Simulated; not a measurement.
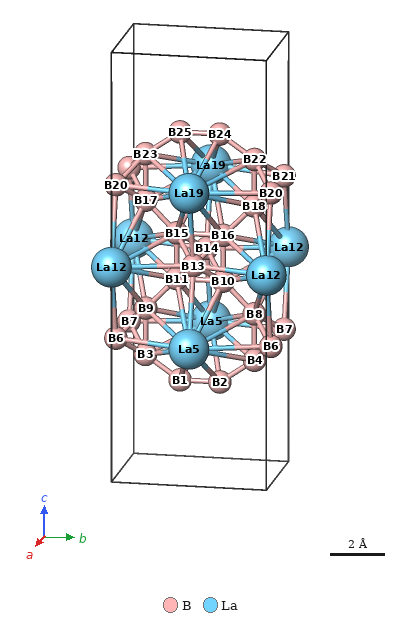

The structure (ball-and-stick view of the cell of the calculation, with the vacuum cut short, seen slightly off an axis; atoms are numbered from 1 in the order of the input). An atom can appear more than once, as a periodic image.

# La3B22: band-structure calculation (part 1 of 2)

System: La3B22 (slab, 25 atoms in the cell).
Method: DFT PBE, scalar-relativistic, plane waves, PAW, no spin polarisation.

It belongs to a series of runs on one base structure; here: bands of the relaxed slab. Figures and captions count atoms from 1; the log counts them from 0 in places.

The input:
```yaml
crystal:
  lattice:
    - [4.1547461155, 0.0, 0.0]
    - [0.0, 5.8756983047, 0.0]
    - [0.0, 0.0, 24.9877252183]
  atoms:
    - { symbol: B, position: [0.5, 0.3715360821, 0.3089107938] }
    - { symbol: B, position: [0.5, 0.6284639179, 0.3089107938] }
    - { symbol: B, position: [0.5, 0.147897026, 0.345268] }
    - { symbol: B, position: [0.5, 0.852102974, 0.345268] }
    - { symbol: La, position: [0.0, 0.5, 0.379815867] }
    - { symbol: B, position: [0.7996509428, 0.0, 0.3818244332] }
    - { symbol: B, position: [0.2003490572, 0.0, 0.3818244332] }
    - { symbol: B, position: [0.5, 0.8499433156, 0.416821928] }
    - { symbol: B, position: [0.5, 0.1500566844, 0.416821928] }
    - { symbol: B, position: [0.5, 0.6508329386, 0.4647909051] }
    - { symbol: B, position: [0.5, 0.3491670614, 0.4647909051] }
    - { symbol: La, position: [0.0, 0.0, 0.4999999835] }
    - { symbol: B, position: [0.7988483041, 0.5, 0.4999999851] }
    - { symbol: B, position: [0.2011516959, 0.5, 0.4999999851] }
    - { symbol: B, position: [0.5, 0.3491670643, 0.535209066] }
    - { symbol: B, position: [0.5, 0.6508329357, 0.535209066] }
    - { symbol: B, position: [0.5, 0.1500566754, 0.5831780571] }
    - { symbol: B, position: [0.5, 0.8499433246, 0.5831780571] }
    - { symbol: La, position: [0.0, 0.5, 0.6201842491] }
    - { symbol: B, position: [0.7996509187, 0.0, 0.6181755535] }
    - { symbol: B, position: [0.2003490813, 0.0, 0.6181755535] }
    - { symbol: B, position: [0.5, 0.8521029523, 0.6547319988] }
    - { symbol: B, position: [0.5, 0.1478970477, 0.6547319988] }
    - { symbol: B, position: [0.5, 0.6284639333, 0.6910892295] }
    - { symbol: B, position: [0.5, 0.3715360667, 0.6910892295] }
basis:
  ecutwfc: 420
kpoints:
  mp_grid: { grid: [8, 6, 1] }
  band_path:
    path: [[0.5, 0, 0], [0, 0, 0], [0, 0.5, 0], [0.5, 0.5, 0], [0, 0, 0]]
    npoints: 12
hamiltonian:
  xc: pbe
scf:
  occupations: { method: gaussian, width: 0.1 }
  n_extra_bands: 71
output:
  forces: true
  eigenvalues: true
  hubbard: { sites: [{ species: La, l: f }] }
  populations: true
  fatbands: true
  write_density: true
  write_potential: true
  elf: true
  volumetric_format: npy
efield:
  axis: 3
  dipole_correction: true
  ramp_width: 0.04
```

Launched with:
```bash
dft run input.yaml --threads 4 --pin off --max-ram 10240MiB --backend cpu --events-out ev --progress --plain --runs-dir out
```

Log:
```
La: projections on atomic orbitals take those of the free atom [Kr 4d10] 4f0 5s2 5p6 5d1 6s2, of charge +0.00 (hamiltonian.pseudopotentials.projection_atoms); the dataset's partial waves leave at most 1.9e-5 of an orbital's norm unspanned inside its sphere
scf.n_extra_bands = 71 over 50 filled bands (N_el = 99.0): the run solves 121 bands
Engine: dft, aarch64-unknown-linux-gnu
Pseudopotentials: kind: paw
Pseudopotential: B, paw, valence charge 3, recommended cutoff 420 eV (normal), B.paw
Pseudopotential: La, paw, valence charge 11, recommended cutoff 420 eV (normal), La.paw
Functional definition: PBE
  parameter kappa = 0.804
  parameter beta = 0.06672455060314922
  exchange = pbe_x(kappa = kappa, mu = beta*pi^2/3)
  correlation = pbe_c(beta = beta)
Crystal: 25 atoms, lattice volume = 610.001 Å³
Basis set: ecut = 420 eV, 11829 PW (Γ), exchange–correlation on 60×80×360 points (8 copies of the dense FFT grid, shifted against one another)
Bands: 121, of which v1, the nominal top of the filled ones, is band 50 counted from 1 (49 counted from 0)
Symmetry: 4 space group operations
k-points: 20 of 48
Non-local potential: B, projectors of the file, l = 0: 2, l = 1: 2, l = 2: 1
Non-local potential: La, projectors of the file, l = 0: 3, l = 1: 2, l = 2: 2, l = 3: 3
PAW form: soft (Blöchl's): semilocal exchange-correlation on the pseudo side does not see the compensation charge
PAW one-centre angular grid: B, 110 points (default); XC on 64 Gauss nodes
PAW one-centre angular grid: La, 590 points (default); XC on 64 Gauss nodes
Initial density: superposition of atomic densities (neutral atoms: chi_scale 0, normalization atom), corrected by the library's trained network
Initial wavefunctions: pseudopotential atomic-orbital guess
Functional: x = pbe(κ = 0.804, μ = 0.2195149727645171), c = pbe(β = 0.06672455060314922)
SCF iter   1: F=—  HF=-22184.866692 eV  |F-HF|=—  |Δ(HF+E_count)|=         —  Δρ=4.92e-3  dr2=3.65e-1  ethr=1.77e-3  p=0.000 e·Å  D=3.00e-10 V/Å  ΔV_dip=-0.00 eV  dr2_dipole=1.59e-7  V_vac-E_F(+/−)=5.75/5.75 eV  ⟨swp⟩=7.3  Hψ=11805  notcnv=0  defer=526
efield: sawtooth ramp at fractional position 0.9800 (placed from the atoms, in the widest stretch of the axis that holds none; the zero of the levels goes with the place), width 0.0400; the density the first Hamiltonian is built on has a dipole p = 0.000 e·Å; the dipole correction subtracts the counter field D = 3.00e-10 V/Å, which shifts the + side's vacuum level by -0.00 eV against the − side's; the planar-averaged density in the ramp window peaks in size at 1.6e-5 e/Å³
preconditioner: auto → LDOS  [metal: Δε(μ)=0.046 eV  Ē_g=12.675 eV  σ=0.100 eV  W_gap=0.25  n_scr=92 (ndim 8)  ℏωp=14.5 eV  f_vac=0.513  D(μ)=5.30/eV (n_scr^D=18)  β→1.0]
SCF iter   2: F=—  HF=-22184.811690 eV  |F-HF|=—  |Δ(HF+E_count)|=   5.50e-2  Δρ=2.26e-3  dr2=4.81e-2  ethr=3.69e-4  p=0.000 e·Å  D=1.53e-5 V/Å  ΔV_dip=-0.00 eV  dr2_dipole=4.11e-7  V_vac-E_F(+/−)=5.50/5.50 eV  ⟨swp⟩=2.0  Hψ=3863  notcnv=0  defer=1275
SCF iter   3: F=—  HF=-22184.807595 eV  |F-HF|=—  |Δ(HF+E_count)|=   4.09e-3  Δρ=7.04e-4  dr2=6.12e-3  ethr=4.85e-5  p=0.000 e·Å  D=3.49e-6 V/Å  ΔV_dip=-0.00 eV  dr2_dipole=2.14e-8  V_vac-E_F(+/−)=5.50/5.50 eV  ⟨swp⟩=2.3  Hψ=2280  notcnv=0  defer=1275
SCF iter   4: F=—  HF=-22184.806779 eV  |F-HF|=—  |Δ(HF+E_count)|=   8.17e-4  Δρ=2.21e-4  dr2=5.82e-4  ethr=6.18e-6  p=0.000 e·Å  D=8.24e-7 V/Å  ΔV_dip=-0.00 eV  dr2_dipole=1.48e-9  V_vac-E_F(+/−)=5.47/5.47 eV  ⟨swp⟩=3.0  Hψ=2877  notcnv=0  defer=1275
SCF iter   5: F=—  HF=-22184.806864 eV  |F-HF|=—  |Δ(HF+E_count)|=   8.53e-5  Δρ=6.99e-5  dr2=4.60e-5  ethr=5.87e-7  p=0.000 e·Å  D=1.10e-7 V/Å  ΔV_dip=-0.00 eV  dr2_dipole=7.00e-15  V_vac-E_F(+/−)=5.45/5.45 eV  ⟨swp⟩=2.1  Hψ=1846  notcnv=0  defer=1275
SCF iter   6: F=—  HF=-22184.806986 eV  |F-HF|=—  |Δ(HF+E_count)|=   1.22e-4  Δρ=1.96e-5  dr2=1.96e-6  ethr=4.65e-8  p=-0.000 e·Å  D=-5.85e-8 V/Å  ΔV_dip=0.00 eV  dr2_dipole=5.74e-11  V_vac-E_F(+/−)=5.44/5.44 eV  ⟨swp⟩=2.3  Hψ=3219  notcnv=0  defer=1273
SCF iter   7: F=—  HF=-22184.806990 eV  |F-HF|=—  |Δ(HF+E_count)|=   3.51e-6  Δρ=8.49e-6  dr2=5.03e-7  ethr=1.98e-9  p=-0.000 e·Å  D=-2.08e-8 V/Å  ΔV_dip=0.00 eV  dr2_dipole=1.63e-12  V_vac-E_F(+/−)=5.44/5.44 eV  ⟨swp⟩=2.2  Hψ=2158  notcnv=0  defer=1273
SCF iter   8: F=-22184.806991 eV  HF=-22184.806991 eV  |F-HF|=3.57e-7  |Δ(HF+E_count)|=   9.09e-7  Δρ=3.53e-6  dr2=6.14e-8  ethr=1.01e-10  p=0.000 e·Å  D=6.42e-9 V/Å  ΔV_dip=-0.00 eV  dr2_dipole=2.69e-14  V_vac-E_F(+/−)=5.44/5.44 eV  ⟨swp⟩=21.4  Hψ=24897  notcnv=0
SCF 1 converged in 8 iterations: F = -22184.806991 eV  dr2 = 6.14e-8
  greatest PAW one-centre occupation: 0.971 electrons in one spin orbital (limit 2), on the La atom at site 18 (counted from 0), in its partial waves of l = 0
```

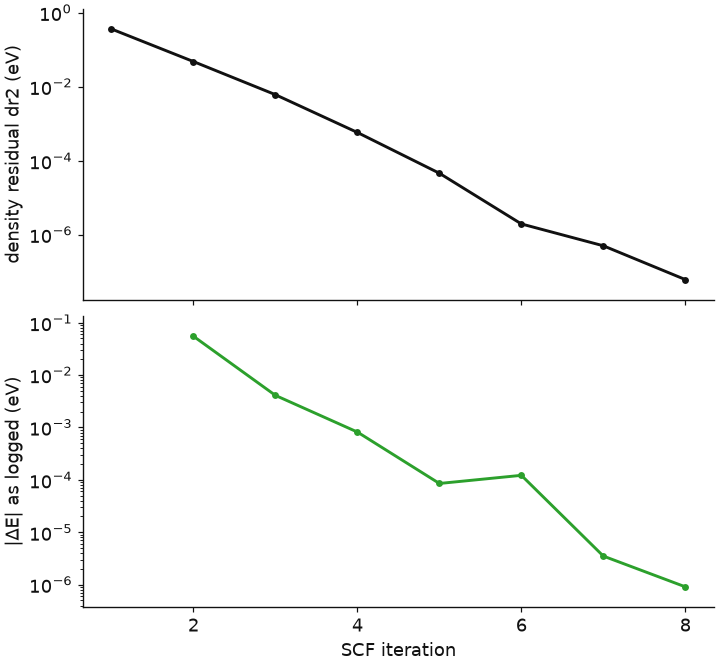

Convergence of the self-consistent field: density residual dr2 and size of the energy change against the SCF iteration. The residual falls at every step.

```
NSCF: frozen V_eff on 49 k-points
efield: sawtooth ramp at fractional position 0.9800 (kept from the solve that this one continues, or follows in the run), width 0.0400; the density the first Hamiltonian is built on has a dipole p = 0.000 e·Å; the dipole correction subtracts the counter field D = 6.42e-9 V/Å, which shifts the + side's vacuum level by -0.00 eV against the − side's; the planar-averaged density in the ramp window peaks in size at 4.9e-7 e/Å³
WARN: The output density's exchange-correlation potential varies sharply where the density is thin. Do not read a vacuum level from v_tot or v_xc, or from such a field of the output density. On a cell that repeats whose density bears no net charge and no dipole along the vacuum's axis use v_es (v_loc + v_h of the components); under efield.dipole_correction with no amplitude use v_es + v_field, which holds any external_charges[].barrier, or the levels of the report's work_function block, which leave it out; under a non-zero efield.amplitude the vacuum is tilted and has no level; on a cell that repeats and bears such a dipole with no correction it is tilted too, and efield.dipole_correction with no amplitude gives each side of its ramp a level where efield: is served; in a cell that repeats whose density bears a net charge (total_charge, or a fill off its count) it is curved and has none; of a slab under crystal.periodic whose density bears no net charge use v_es, which has a level on each side, short of where the two are joined; of another it falls or rises all the way out and has none; of a slab beside external_charges read slab_vacuum_level instead, which it has where they leave it neutral. The grid or the basis barely resolves most such structure, and the values can differ between equally converged runs; as a rule a tighter scf.convergence.dr2_threshold does not remove it. Where the density itself ripples (under the LDA too) a higher basis.ecutwfc lessens it. The files hold the spikes' plane waves up to the density's cutoff. Files: v_tot_of_output_density and the like, and their columns of v_z.tsv (output.write_potential); v_xc_of_output_density and the like, and their columns of v_comp_z.tsv (output.write_potential_components). Measured: with its Gaussian average of σ = 0.25 Å subtracted twice, the exchange-correlation potential is over 0.1 eV at 43 of the grid points where the equally averaged density (valence and model cores) is under 1e-3 e/Å³, and 0.222 eV at the most among them, at an averaged density of 6.8e-4 e/Å³. The input density's (outcome.potential() and, of a run that writes arrays, v_tot and v_xc) is over 0.1 eV, so measured, at 1970 points of its own thin density, 0.223 eV at the most. See output.write_potential in the manual, Limitations
SCF converged after 8 iterations
Free energy (F): -22184.806991 eV
Harris-Foulkes:  -22184.806991 eV  (|F-HF|=3.57e-7)
Internal energy: -22184.779390 eV  (E = F + TS)
E sigma→0 (E₀):  -22184.793191 eV
Entropy (-TS):   -0.027601 eV (-1.104 meV/atom)
Fermi energy:    1.210389 eV
Dipole field:    D = 0.000000 V/Å  (p = 0.000000 e·Å, saw-weighted, corrected)
Work function:   Φ+ = 5.4415 eV   Φ− = 5.4415 eV
Levels:          The Fermi level and band energies are counted from a zero that moves with the ramp; work functions are not
--- Per-component energies (eV) ---
  E_band       = -778.090089
  E_kinetic    = 1654.737003
  E_local      = -55261.546617  (includes V_loc(G=0)·N_el)
  E_nonlocal   = 550.277814
  E_hartree    = 26906.965394
  E_xc         = -1125.232669
  E_vxc        = -1281.284248  (∫ρ·V_xc dr)
  E_paw        = -17982.598482  (= ΣΔE_a)
  E_vpaw       = -254.202323  (= ΣTr[D̂ρ^β])
  E_aug_tail   = -0.000060  (compensation charges beyond the density's cutoff)
  E_efield     = 0.000000  (sawtooth field / dipole correction)
  E_vefield    = 0.000000  (∫n·V_field dr)
  E_ewald      = 23072.618228
  E_smearing   = -0.027601  (= −TS)
  E_closure    = -0.000000  (closes the sum)
  Σ components = -22184.806991   (vs F -22184.806991, Δ=0.00e0)
--- Forces (eV/Å), atoms counted from 1 ---
  atom   1  B     -0.00000000     0.00620805     0.00220215
  atom   2  B      0.00000000    -0.00620805     0.00220215
  atom   3  B      0.00000000    -0.00992233     0.00373803
  atom   4  B     -0.00000000     0.00992233     0.00373803
  atom   5  La     0.00000000    -0.00000000    -0.00126526
  atom   6  B      0.00091801     0.00000000    -0.00666916
  atom   7  B     -0.00091801    -0.00000000    -0.00666916
  atom   8  B     -0.00000000    -0.00387943     0.00657083
  atom   9  B      0.00000000     0.00387943     0.00657083
  atom  10  B      0.00000000     0.00434371     0.00720205
  atom  11  B     -0.00000000    -0.00434371     0.00720205
  atom  12  La    -0.00000000     0.00000000     0.00000178
  atom  13  B      0.00794738     0.00000000     0.00000088
  atom  14  B     -0.00794738    -0.00000000     0.00000088
  atom  15  B     -0.00000000    -0.00434693    -0.00719704
  atom  16  B      0.00000000     0.00434693    -0.00719704
  atom  17  B      0.00000000     0.00388178    -0.00656996
  atom  18  B     -0.00000000    -0.00388178    -0.00656996
  atom  19  La    -0.00000000     0.00000000     0.00124970
  atom  20  B      0.00092077     0.00000000     0.00667221
  atom  21  B     -0.00092077    -0.00000000     0.00667221
  atom  22  B     -0.00000000     0.00992654    -0.00374174
  atom  23  B      0.00000000    -0.00992654    -0.00374174
  atom  24  B      0.00000000    -0.00621482    -0.00220222
  atom  25  B     -0.00000000     0.00621482    -0.00220222
  max |Σ_I F_I| component: 1.73e-6 eV/Å
--- Band table (eV; the first three rows and the last of 20) ---
  k-point 0: bands = ["-31.6226", "-31.0124", "-31.0121", "-15.6272", "-15.5989", "-15.2692", "-15.0663", "-14.9975", "-14.9650", "-14.9012", "-14.6747", "-14.6723", "-13.5152", "-13.0437", "-12.9748", "-7.7720", "-7.5697", "-7.5050", "-7.2970", "-6.9088", "-6.8442", "-6.3122", "-5.7419", "-5.4853", "-5.4441", "-5.1944", "-4.9607", "-4.8939", "-4.8692", "-4.8375", "-4.0357", "-3.7215", "-3.6678", "-2.7299", "-2.4066", "-2.3411", "-2.2872", "-2.0366", "-1.5764", "-1.4276", "-1.4267", "-1.0027", "-0.9988", "-0.8164", "-0.6002", "0.0106", "1.2860", "1.3047", "1.4596", "1.4690", "1.8123", "2.1119", "2.1239", "2.3237", "2.4790", "2.5564", "2.9229", "3.2396", "3.2785", "3.2979", "3.3950", "3.3967", "3.4586", "3.6300", "3.7119", "3.7483", "3.8379", "3.8671", "3.8752", "3.9203", "4.0108", "4.0211", "4.0897", "4.0995", "4.2353", "4.4392", "4.6625", "4.7668", "4.8132", "4.9073", "4.9314", "4.9772", "5.1607", "5.4393", "5.5630", "5.6193", "5.7446", "5.9681", "6.0936", "6.1771", "6.2987", "6.3687", "6.4124", "6.6992", "6.7514", "6.7782", "6.9741", "7.3855", "7.4506", "7.6684", "7.7184", "8.2021", "8.4412", "8.5027", "8.6571", "8.6726", "9.4146", "9.5538", "9.5929", "9.7015", "9.8348", "9.9570", "9.9924", "10.2764", "10.4217", "10.5369", "10.6419", "10.7437", "11.0655", "11.1211", "11.2590"]
```

Run time: the PBE single point behind this (25 atoms in its input) took 4.3 min (wall time) on 4 threads of Arm Neoverse V2, with a peak memory of 3.5 GiB. The host was shared with other jobs. The program was a development build.
